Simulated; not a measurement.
## Geometry relaxation of GeNH4ClF2 (part 1 of 2)

GeNH4ClF2, computed with RHF/def2-SVP.

The input holds or restrains some coordinates. It belongs to a series of runs on one base structure; here: pulled along the bonds that form and break, towards end B. Figures and captions count atoms from 1; the log counts them from 0 in places.

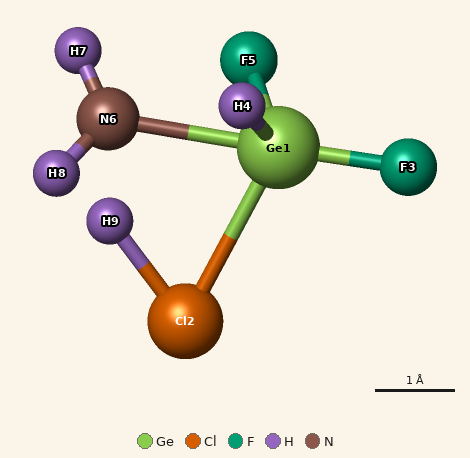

Fig. 1: The starting structure (ball-and-stick view, seen on its broad side; atoms are numbered from 1 in the order of the input). Sticks mark near contacts. Bond lengths as drawn: Cl–Ge 2.57 Å, Cl–H 1.62 Å, F–Ge 1.68 Å, Ge–H 1.55 Å, Ge–N 2.21 Å and H–N 1.06 Å.

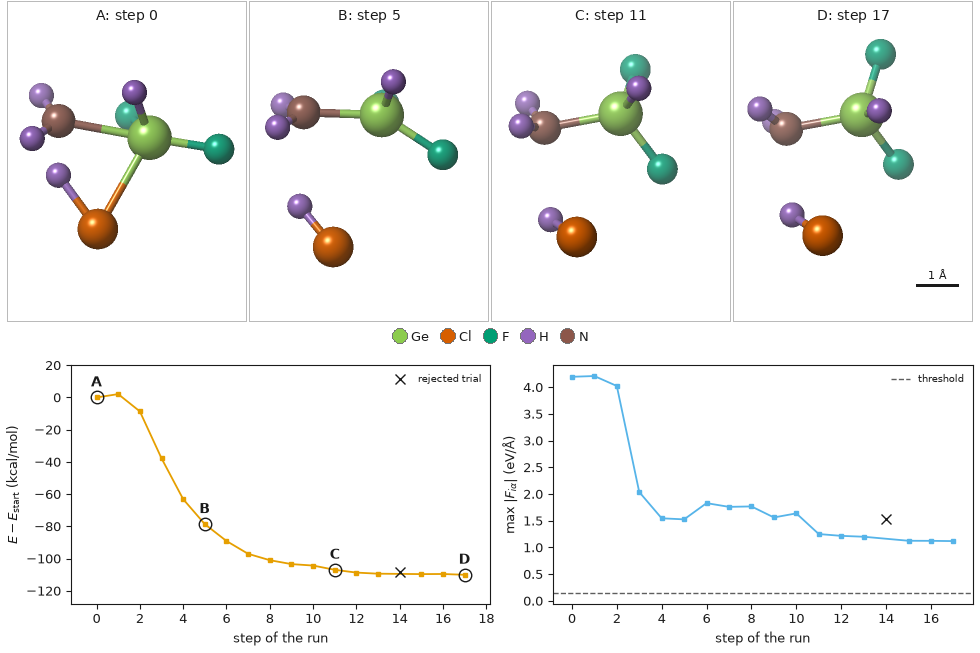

Fig. 2: Frames of the restrained relaxation (ball-and-stick view, seen at a tilt) above the curves, on which the letters mark them (the first geometry is step 0 here and step 1 in the log).

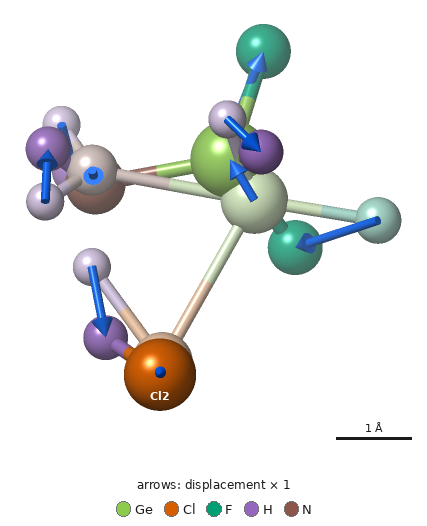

Fig. 3: Start (faint) and end (solid) with the displacements as blue arrows, at true length (ball-and-stick view, seen at a tilt). The two geometries are laid on each other by the best rigid fit. After 17 geometry steps the energy has fallen by 110.0 kcal/mol. The largest force component goes from 4.2 to 1.1 eV/Å. The line search rejected the trial step at point 14 (counted from 0) and went back. The atom that moves furthest after the best rigid fit is F5 (1.71 Å). By element the largest moves are F 1.71 Å, H 1.01 Å, Cl 0.99 Å, Ge 0.64 Å, N 0.38 Å. Distances before and after: Ge1–Cl2 2.570 → 3.428 Å, Ge1–N6 2.210 → 1.864 Å, Cl2–H9 1.619 → 1.325 Å, N6–H7 1.060 → 1.008 Å. Bonds break: Ge1–Cl2 (2.57 → 3.43 Å). Among the angles that change: F3–Ge1–N6 178.9° → 106.6°, H4–Ge1–N6 70.0° → 116.3°, F5–Ge1–N6 70.0° → 108.8°. (Atoms are counted from 1 in the order of the input.)

These pictures come from the run below.

Input file
```yaml
crystal:
  periodic: [false, false, false]
  atoms:
    - { symbol: Ge, position_ang: [0.0, 0.0, 0.0] }
    - { symbol: Cl, position_ang: [0.0, 0.0, 2.57] }
    - { symbol: F, position_ang: [1.5842, 0.0, -0.5594] }
    - { symbol: H, position_ang: [-0.73, 1.2648, -0.5162] }
    - { symbol: F, position_ang: [-0.7913, -1.3709, -0.5594] }
    - { symbol: "N", position_ang: [-2.0973, 0.0, 0.6969] }
    - { symbol: H, position_ang: [-2.8173, -0.6071, 0.2106] }
    - { symbol: H, position_ang: [-2.3831, 0.6071, 1.5174] }
    - { symbol: H, position_ang: [-1.4594, 0.0, 1.8686] }
basis:
  gaussian: { orbitals: def2-SVP }
hamiltonian:
  xc: hf
relax:
  f_tol: 0.15
  max_steps: 25
  restrain:
    - { distance: [0, 5], at: 1.91, k: 30.0 }
    - { distance: [8, 1], at: 1.37, k: 30.0 }
    - { distance: [0, 1], at: 3.42, k: 30.0 }
    - { distance: [8, 5], at: 2.26, k: 30.0 }
```

Launched with:
```bash
dft run input.yaml --threads 2 --pin off --max-ram 3072MiB --backend cpu --events-out ev --progress --plain --runs-dir out
```

The program's output
```
The last accepted step is kept in [file] (removed where the run ends without a failure and the disk answers)
Engine: dft, x86_64-unknown-linux-gnu
Functional definition: HF
  exchange = exact_x
  correlation = 0
1170 factors; integrals over basis functions are off by at most 3.8e-4 eV
mean field evaluation 1: about -75910.9576 eV, gradient 4.5e1 eV
mean field evaluation 2: about -75911.0270 eV, gradient 4.5e1 eV
mean field evaluation 4: about -75915.0954 eV, gradient 2.7e0 eV
mean field evaluation 8: about -75915.1341 eV, gradient 2.4e-1 eV
mean field -75915.13463725 eV, -2789.8297407926 hartree, gradient 5.8e-5 eV, S^2 0.000000; 0 other end points of the search recorded, 0 dependent functions left out
the calculation of the forces begins
reference -75915.13463725 eV, -2789.8297407926 hartree; 39, 39 occupied and 73, 73 virtual orbitals, 1170 factors
relax step   1: F+E_penalty+E_count = -75915.13463725 eV  Δ(F+E_penalty+E_count) = +0.000e0 eV  max|allowed force component| = 4.195e0 eV/Å  E_restraint = 25.97912361 eV  max|allowed force component, restraints' pulls added| = 2.520e1 eV/Å  Δτ_max = 0.0000 Å  (38 SCF iters, accepted)
  distance Ge 0 - N 5 = 2.2101 Å
  distance H 8 - Cl 1 = 1.6192 Å
  distance Ge 0 - Cl 1 = 2.5700 Å
  distance H 8 - N 5 = 1.3341 Å
these checks for a lower state are left out or cut short: starts, cluster_reference, orbital_swaps, neighbouring_geometries, increment
1170 factors; integrals over basis functions are off by at most 4.6e-4 eV
mean field evaluation 16: about -75914.9480 eV, gradient 3.3e-2 eV
mean field -75915.04365303 eV, -2789.8263971841 hartree, gradient 4.9e-5 eV, S^2 0.000000; 0 other end points of the search recorded, 0 dependent functions left out
[... from here on the field's lines of each further geometry are left out, up to the last ...]
relax step   2: F+E_penalty+E_count = -75915.04365303 eV  Δ(F+E_penalty+E_count) = +9.098e-2 eV  max|allowed force component| = 4.210e0 eV/Å  E_restraint = 11.55897337 eV  max|allowed force component, restraints' pulls added| = 1.907e1 eV/Å  Δτ_max = 0.1907 Å  (44 SCF iters, accepted)
relax step   3: F+E_penalty+E_count = -75915.50902637 eV  Δ(F+E_penalty+E_count) = -4.654e-1 eV  max|allowed force component| = 4.023e0 eV/Å  E_restraint = 3.65589255 eV  max|allowed force component, restraints' pulls added| = 1.048e1 eV/Å  Δτ_max = 0.1948 Å  (36 SCF iters, accepted)
relax step   4: F+E_penalty+E_count = -75916.77192258 eV  Δ(F+E_penalty+E_count) = -1.263e0 eV  max|allowed force component| = 2.038e0 eV/Å  E_restraint = 0.37600872 eV  max|allowed force component, restraints' pulls added| = 3.560e0 eV/Å  Δτ_max = 0.1947 Å  (36 SCF iters, accepted)
relax step   5: F+E_penalty+E_count = -75917.87122967 eV  Δ(F+E_penalty+E_count) = -1.099e0 eV  max|allowed force component| = 1.546e0 eV/Å  E_restraint = 0.06576806 eV  max|allowed force component, restraints' pulls added| = 1.115e0 eV/Å  Δτ_max = 0.1948 Å  (34 SCF iters, accepted)
relax step   6: F+E_penalty+E_count = -75918.54361734 eV  Δ(F+E_penalty+E_count) = -6.724e-1 eV  max|allowed force component| = 1.526e0 eV/Å  E_restraint = 0.06100845 eV  max|allowed force component, restraints' pulls added| = 1.207e0 eV/Å  Δτ_max = 0.1983 Å  (33 SCF iters, accepted)
relax step   7: F+E_penalty+E_count = -75918.99699785 eV  Δ(F+E_penalty+E_count) = -4.534e-1 eV  max|allowed force component| = 1.830e0 eV/Å  E_restraint = 0.05001530 eV  max|allowed force component, restraints' pulls added| = 1.024e0 eV/Å  Δτ_max = 0.1946 Å  (33 SCF iters, accepted)
relax step   8: F+E_penalty+E_count = -75919.34226987 eV  Δ(F+E_penalty+E_count) = -3.453e-1 eV  max|allowed force component| = 1.760e0 eV/Å  E_restraint = 0.06976425 eV  max|allowed force component, restraints' pulls added| = 8.280e-1 eV/Å  Δτ_max = 0.1949 Å  (32 SCF iters, accepted)
relax step   9: F+E_penalty+E_count = -75919.51329848 eV  Δ(F+E_penalty+E_count) = -1.710e-1 eV  max|allowed force component| = 1.768e0 eV/Å  E_restraint = 0.07667437 eV  max|allowed force component, restraints' pulls added| = 8.401e-1 eV/Å  Δτ_max = 0.2000 Å  (33 SCF iters, accepted)
relax step  10: F+E_penalty+E_count = -75919.61856482 eV  Δ(F+E_penalty+E_count) = -1.053e-1 eV  max|allowed force component| = 1.562e0 eV/Å  E_restraint = 0.06736176 eV  max|allowed force component, restraints' pulls added| = 6.784e-1 eV/Å  Δτ_max = 0.2000 Å  (33 SCF iters, accepted)
relax step  11: F+E_penalty+E_count = -75919.65775749 eV  Δ(F+E_penalty+E_count) = -3.919e-2 eV  max|allowed force component| = 1.638e0 eV/Å  E_restraint = 0.04575315 eV  max|allowed force component, restraints' pulls added| = 1.292e0 eV/Å  Δτ_max = 0.1952 Å  (33 SCF iters, accepted)
relax step  12: F+E_penalty+E_count = -75919.77233075 eV  Δ(F+E_penalty+E_count) = -1.146e-1 eV  max|allowed force component| = 1.251e0 eV/Å  E_restraint = 0.06086504 eV  max|allowed force component, restraints' pulls added| = 8.131e-1 eV/Å  Δτ_max = 0.1907 Å  (32 SCF iters, accepted)
relax step  13: F+E_penalty+E_count = -75919.84716936 eV  Δ(F+E_penalty+E_count) = -7.484e-2 eV  max|allowed force component| = 1.218e0 eV/Å  E_restraint = 0.06138911 eV  max|allowed force component, restraints' pulls added| = 3.345e-1 eV/Å  Δτ_max = 0.2000 Å  (33 SCF iters, accepted)
relax step  14: F+E_penalty+E_count = -75919.87664769 eV  Δ(F+E_penalty+E_count) = -2.948e-2 eV  max|allowed force component| = 1.201e0 eV/Å  E_restraint = 0.06221081 eV  max|allowed force component, restraints' pulls added| = 1.553e-1 eV/Å  Δτ_max = 0.1905 Å  (33 SCF iters, accepted)
relax step  15: F+E_penalty+E_count = -75919.82124683 eV  Δ(F+E_penalty+E_count) = +5.540e-2 eV  max|allowed force component| = 1.537e0 eV/Å  E_restraint = 0.03716287 eV  max|allowed force component, restraints' pulls added| = 1.315e0 eV/Å  Δτ_max = 0.1951 Å  (32 SCF iters, rejected (line search))
relax step  16: F+E_penalty+E_count = -75919.88800580 eV  Δ(F+E_penalty+E_count) = -1.136e-2 eV  max|allowed force component| = 1.125e0 eV/Å  E_restraint = 0.06078871 eV  max|allowed force component, restraints' pulls added| = 1.058e-1 eV/Å  Δτ_max = 0.0976 Å  (33 SCF iters, accepted)
relax step  17: F+E_penalty+E_count = -75919.88478758 eV  Δ(F+E_penalty+E_count) = +3.218e-3 eV  max|allowed force component| = 1.124e0 eV/Å  E_restraint = 0.05366015 eV  max|allowed force component, restraints' pulls added| = 3.712e-1 eV/Å  Δτ_max = 0.0965 Å  (33 SCF iters, accepted)
the calculation of the forces begins
reference -75919.90672697 eV, -2790.0051118551 hartree; 39, 39 occupied and 73, 73 virtual orbitals, 1170 factors
relax step  18: F+E_penalty+E_count = -75919.90672697 eV  Δ(F+E_penalty+E_count) = -2.194e-2 eV  max|allowed force component| = 1.119e0 eV/Å  E_restraint = 0.06348484 eV  max|allowed force component, restraints' pulls added| = 9.171e-2 eV/Å  Δτ_max = 0.1498 Å  (33 SCF iters, accepted)
  distance Ge 0 - N 5 = 1.8638 Å
  distance H 8 - Cl 1 = 1.3249 Å
  distance Ge 0 - Cl 1 = 3.4278 Å
  distance H 8 - N 5 = 2.2583 Å
1170 factors; integrals over basis functions are off by at most 1.1e-3 eV
mean field -75919.90672697 eV, -2790.0051118551 hartree, gradient 4.2e-5 eV, S^2 0.000000; 1 other end points of the search recorded, 0 dependent functions left out
the calculation of the forces begins
reference -75919.90672697 eV, -2790.0051118551 hartree; 39, 39 occupied and 73, 73 virtual orbitals, 1170 factors
Total energy: -75919.90672697 eV, -2790.0051118551 hartree
Atom 0 at    -0.541270     0.011936    -0.318267 Å, force    -1.119320    -0.379255     0.579229 eV/Å
Atom 1 at     0.161807     0.994839     2.889465 Å, force    -1.000607    -0.832604    -0.051888 eV/Å
Atom 2 at     0.661664    -1.105781     0.139832 Å, force    -0.016059     0.018025    -0.008584 eV/Å
Atom 3 at    -0.040820     1.428664    -0.355510 Å, force     0.011061     0.034271     0.003360 eV/Å
Atom 4 at    -0.916421    -0.486416    -1.916178 Å, force     0.005854     0.025092     0.001113 eV/Å
Atom 5 at    -2.014687    -0.313884     0.775658 Å, force     1.029920     0.190432    -0.759499 eV/Å
Atom 6 at    -2.461815    -1.199271     0.598530 Å, force     0.040713     0.061923     0.029626 eV/Å
Atom 7 at    -2.712209     0.411044     0.773862 Å, force     0.026384    -0.014573    -0.017895 eV/Å
Atom 8 at    -0.830450     0.152770     2.641107 Å, force     1.022054     0.896689     0.224538 eV/Å
Dipole moment:    -0.653957     0.273520     0.079377 e Å
```

Trajectory as extended XYZ (Å, eV, eV/Å), 18 frames, from step=1 to step=18
```
9
Properties=species:S:1:pos:R:3:forces:R:3 step=1 energy=-75915.13464
Ge    0.0000    0.0000    0.0000   -4.1088   2.6274   0.8163
Cl    0.0000    0.0000    2.5700    1.2270   0.1702  -1.2975
F     1.5842    0.0000   -0.5594    0.9830  -0.6639   0.3826
H    -0.7300    1.2648   -0.5162    1.9362   0.0223  -0.0971
F    -0.7913   -1.3709   -0.5594    1.6396  -2.1101  -1.2611
N    -2.0973    0.0000    0.6969    0.0524   1.3370   4.1951
H    -2.8173   -0.6071    0.2106    1.2791   0.9602   2.3425
H    -2.3831    0.6071    1.5174   -2.1907   0.4520  -2.6507
H    -1.4594    0.0000    1.8686   -0.8177  -2.7950  -2.4301
9
Properties=species:S:1:pos:R:3:forces:R:3 step=2 energy=-75915.04365
Ge   -0.0909    0.0327   -0.1478   -2.9400   0.7686   1.0632
Cl   -0.0179    0.0019    2.7405   -1.1253   0.1269  -1.4540
F     1.5755   -0.0082   -0.5486   -0.4256  -0.5237   0.7542
H    -0.7178    1.2844   -0.5309    1.1615   1.7298  -0.9906
F    -0.7821   -1.4159   -0.5869    1.5551  -2.3713  -1.7021
N    -2.1012    0.0362    0.5917    0.2734   1.7598   4.2095
H    -2.8136   -0.6081    0.2235    0.7483   0.3731   1.1835
H    -2.4001    0.6035    1.4687   -0.7314  -0.7439  -3.0318
H    -1.3461   -0.0325    2.0185    1.4839  -1.1193  -0.0320
```

A run of the calculation behind this (9 atoms in its input) took 40 s on 2 threads of Arm Neoverse V1, with a peak memory of 0.26 GiB. The host was shared, and the program was a development build.
